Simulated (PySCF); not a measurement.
## NMR shielding calculation of C₄H₇FSe

C₄H₇FSe, SMILES C[C@@]1(F)CC[Se]1, computed with GIAO BHandHLYP/6-31G* NMR shielding, non-relativistic, gas phase (PySCF 2.14.0).

Some settings of this run were made unusual or wrong on purpose. The geometry comes from this level: GFN2-xTB. Figures and captions count atoms from 1; the log counts them from 0 in places.

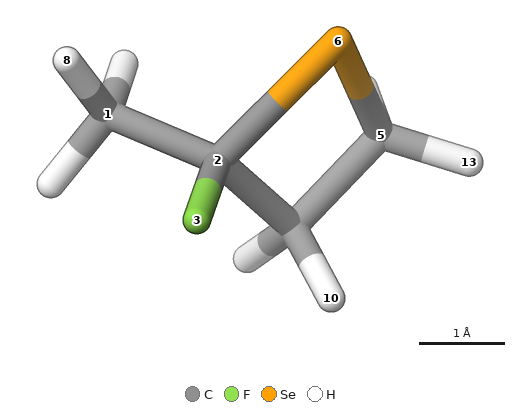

Fig. 1: The structure as given in the input (stick view, seen at a tilt; atoms are numbered from 1 in the order of the input). Bond lengths as drawn: C–C 1.51 to 1.53 Å, C–F 1.37 Å, C–H 1.09 Å and C–Se 1.99 to 2.02 Å.

The input:
```
{"job": {"kind": "nmr", "xc": "BHandHLYP", "basis": "6-31G*", "pop": false, "scf": {"guess": "1e", "max_cycle": 90}}, "charge": 0, "multiplicity": 1}
C      1.643434    -0.369021     0.191267
C      0.508086     0.579424    -0.103792
F      0.981375     1.655397    -0.804826
C     -0.743980    -0.023201    -0.742163
C     -1.639523    -0.093942     0.494052
Se    -0.507535     1.160489     1.542385
H      1.281636    -1.207432     0.780661
H      2.423499     0.148467     0.746299
H      2.063529    -0.736946    -0.744420
H     -1.140940     0.678102    -1.476325
H     -0.568573    -0.981984    -1.232205
H     -1.647638    -1.072728     0.971022
H     -2.657759     0.263862     0.360318
```

The first line tells a small driver script what to run in PySCF; the rest is the geometry in Å.

Launched with:
```bash
OMP_NUM_THREADS=1 python <driver script> task.json out
```

Log:
```
final grid: 107120 points
cycle   1  E = -2220.3845550764  dE =  2.887e+02  |g| = 1.662e+01  |ddm| = 9.714e+01
cycle   2  E = -2435.5719927754  dE = -2.152e+02  |g| = 7.726e+00  |ddm| = 9.825e+01
cycle   3  E = -2323.5912816914  dE =  1.120e+02  |g| = 1.823e+01  |ddm| = 4.036e+01
cycle   4  E = -2495.8880651346  dE = -1.723e+02  |g| = 1.556e+01  |ddm| = 1.908e+01
cycle   5  E = -2506.0438287232  dE = -1.016e+01  |g| = 1.426e+01  |ddm| = 7.758e+00
cycle   6  E = -2506.2022896908  dE = -1.585e-01  |g| = 1.387e+01  |ddm| = 4.795e+00
cycle   7  E = -2511.5533501630  dE = -5.351e+00  |g| = 1.302e+01  |ddm| = 6.216e+00
cycle   8  E = -2518.0962844312  dE = -6.543e+00  |g| = 1.202e+01  |ddm| = 6.944e+00
cycle   9  E = -2517.9877439987  dE =  1.085e-01  |g| = 1.205e+01  |ddm| = 1.570e+00
cycle  10  E = -2498.6648138306  dE =  1.932e+01  |g| = 1.477e+01  |ddm| = 2.665e+01
cycle  11  E = -2441.0759670961  dE =  5.759e+01  |g| = 1.069e+01  |ddm| = 4.245e+01
cycle  12  E = -2634.9494440328  dE = -1.939e+02  |g| = 7.494e+00  |ddm| = 2.971e+01
cycle  13  E = -2652.9821546426  dE = -1.803e+01  |g| = 3.514e+00  |ddm| = 1.656e+01
cycle  14  E = -2653.4771467561  dE = -4.950e-01  |g| = 2.920e+00  |ddm| = 1.412e+01
cycle  15  E = -2657.4094826518  dE = -3.932e+00  |g| = 7.050e-01  |ddm| = 4.969e+00
cycle  16  E = -2657.5203680935  dE = -1.109e-01  |g| = 3.385e-01  |ddm| = 9.811e-01
cycle  17  E = -2657.5500264002  dE = -2.966e-02  |g| = 1.428e-01  |ddm| = 3.394e-01
cycle  18  E = -2657.5539499878  dE = -3.924e-03  |g| = 7.028e-02  |ddm| = 1.463e-01
cycle  19  E = -2657.5554422986  dE = -1.492e-03  |g| = 2.543e-02  |ddm| = 1.165e-01
cycle  20  E = -2657.5555853501  dE = -1.431e-04  |g| = 4.986e-03  |ddm| = 2.957e-02
cycle  21  E = -2657.5555937149  dE = -8.365e-06  |g| = 1.642e-03  |ddm| = 8.946e-03
cycle  22  E = -2657.5555945185  dE = -8.036e-07  |g| = 4.790e-04  |ddm| = 2.325e-03
cycle  23  E = -2657.5555945994  dE = -8.088e-08  |g| = 1.088e-04  |ddm| = 8.526e-04
cycle  24  E = -2657.5555946072  dE = -7.818e-09  |g| = 3.261e-05  |ddm| = 3.322e-04
cycle  25  E = -2657.5555946077  dE = -5.211e-10  |g| = 1.309e-05  |ddm| = 8.474e-05
converged SCF energy = -2657.5555946077

GIAO shielding tensors (ppm)
atom      isotropic    diamagn.    paramagn.     s11        s22        s33       span
  0 C      163.740     249.664     -85.924    146.226    154.908    190.086     43.860
  1 C       93.907     237.751    -143.843     59.133     91.733    130.856     71.722
  2 F      314.884     472.326    -157.442    269.112    316.653    358.887     89.775
  3 C      153.153     249.305     -96.152    122.776    154.020    182.662     59.886
  4 C      181.656     247.245     -65.589    163.299    183.700    197.970     34.671
  5 Se    1446.999    2998.194   -1551.196    711.151   1311.499   2318.346   1607.196
  6 H       30.490      30.353       0.137     26.691     30.313     34.466      7.775
  7 H       30.488      29.254       1.234     27.200     28.698     35.566      8.366
  8 H       30.918      29.812       1.106     27.166     28.556     37.033      9.867
  9 H       28.938      30.507      -1.569     25.663     28.065     33.085      7.422
 10 H       29.940      30.861      -0.922     25.696     28.084     36.039     10.344
 11 H       29.691      29.766      -0.074     25.442     27.564     36.068     10.626
 12 H       29.898      28.994       0.903     25.340     27.010     37.344     12.004
```

Outcome:

```csv
quantity,value
outcome,converged
total energy,−2657.555595 hartree
HOMO,−7.20 eV
LUMO,0.50 eV
dipole moment,2.66 D
"isotropic shielding, C",93.9 to 181.7 ppm
"isotropic shielding, F",314.9 ppm
"isotropic shielding, Se",1447.0 ppm
"isotropic shielding, H",28.9 to 30.9 ppm
hardware,"1 CPU thread, shared host"
wall time,1.7 min (CPU time 63 s; the host was busy)
peak memory,0.62 GiB
```

Some settings of this run were drawn to be unusual or wrong. It converged; results that depend on the unusual settings are not reference values. Spin–orbit coupling is left out, which matters for the heavy atoms.

Hardware used: one thread of Intel Xeon at 2.5 GHz. The machine was shared with other jobs.
